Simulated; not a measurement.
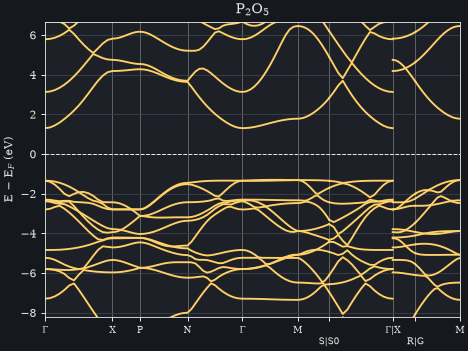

Band structure. Energies are counted from the Fermi level.

### What lattice type does the k path imply?

A body-centred tetragonal lattice: the path Γ–X–P–N–Γ–M–S|S0–Γ|X–R|G–M runs through the special points of its Brillouin zone.

Input of the run:

```
crystal:
  lattice:
    - [-2.2311515266, 2.2311515266, 3.8398556941]
    - [2.2311515266, -2.2311515266, 3.8398556941]
    - [2.2311515266, 2.2311515266, -3.8398556941]
  atoms:
    - { symbol: P, position: [0.2936310707, 0.2936310707, 0.0] }
    - { symbol: P, position: [0.7063689293, 0.7063689293, 0.0] }
    - { symbol: O, position: [0.9431685151, 0.4431685151, 0.8863370303] }
    - { symbol: O, position: [0.0568314849, 0.9431685151, 0.5] }
    - { symbol: O, position: [0.4431685151, 0.5568314849, 0.5] }
    - { symbol: O, position: [0.5568314849, 0.0568314849, 0.1136629697] }
    - { symbol: O, position: [0.5, 0.5, 0.0] }
basis:
  ecutwfc: 420
kpoints:
  mp_grid: { grid: [8, 8, 8] }
  band_path:
    path:
      - [[0.0, 0.0, 0.0], [0.0, 0.0, 0.5], [0.25, 0.25, 0.25], [0.0, 0.5, 0.0], [0.0, 0.0, 0.0], [0.5, 0.5, -0.5], [0.33440503, 0.66559497, -0.33440503]]
      - [[-0.33440503, 0.33440503, 0.33440503], [0.0, 0.0, 0.0]]
      - [[0.0, 0.0, 0.5], [-0.16881006, 0.16881006, 0.5]]
      - [[0.5, 0.5, -0.16881006], [0.5, 0.5, -0.5]]
    npoints: 14
hamiltonian:
  xc: pbe
scf:
  occupations: { method: gaussian, width: 0.02 }
  n_extra_bands: 17
output:
  forces: true
  stress: true
  eigenvalues: true
  populations: true
  dos: { projected: true, de: 0.02, nscf_kmesh: { grid: [12, 12, 12] } }
  bader: true
  write_density: true
  write_potential: true
  elf: true
  volumetric_format: npy
```

Run as:
```bash
dft run input.yaml --threads 1 --pin off --max-ram 2560MiB --backend cpu --events-out ev --progress --plain --runs-dir out
```

### Is there a gap? Give its size, its kind and where the band edges lie.

The bands leave a gap. The gap along this path is 2.61 eV, from the valence-band top between Γ and M to the conduction-band bottom at Γ; the smallest direct gap, at Γ, is only slightly larger at 2.65 eV.

### What are the direct gaps at P, Γ and M?

The direct gaps are 7.06 eV at P, 2.65 eV at Γ and 3.09 eV at M.

### How much do the top valence band and the lowest conduction band disperse along the path?

The top valence band spans 1.5 eV and the lowest conduction band 3.0 eV.

The structure is an invented one, so it need not be a known or stable phase.

The PBE single point behind this (7 atoms in its input) took 2.6 min of wall time on one thread of Arm Neoverse V1, with a peak memory of 0.5 GiB. The host was shared with other jobs. The program was a development build.
